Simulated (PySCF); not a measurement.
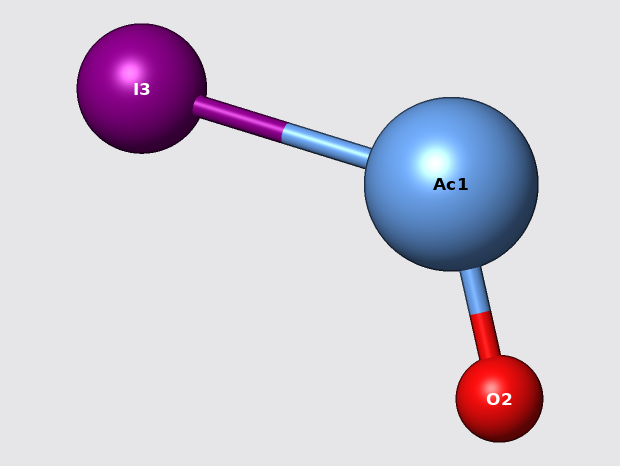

Every bond is drawn as one stick. The species is neutral and a spin singlet. Computed geometry: B3LYP/RSC97/def2-SVP with core potentials optimisation. Method: B3LYP/RSC97/def2-SVP, core potentials on Ac, I (PySCF 2.14.0).

List the Mayer bond orders of Ac1–O2, Ac1–I3.

| bond | Mayer order | length (Å) |
| --- | --- | --- |
| Ac1–O2 | 2.39 | 1.960 |
| Ac1–I3 | 1.17 | 3.157 |

The search tried a few shapes and spins; others may lie lower.

The PySCF run behind this (3 atoms in its input) needed 2 min on 4 threads (processor not recorded).
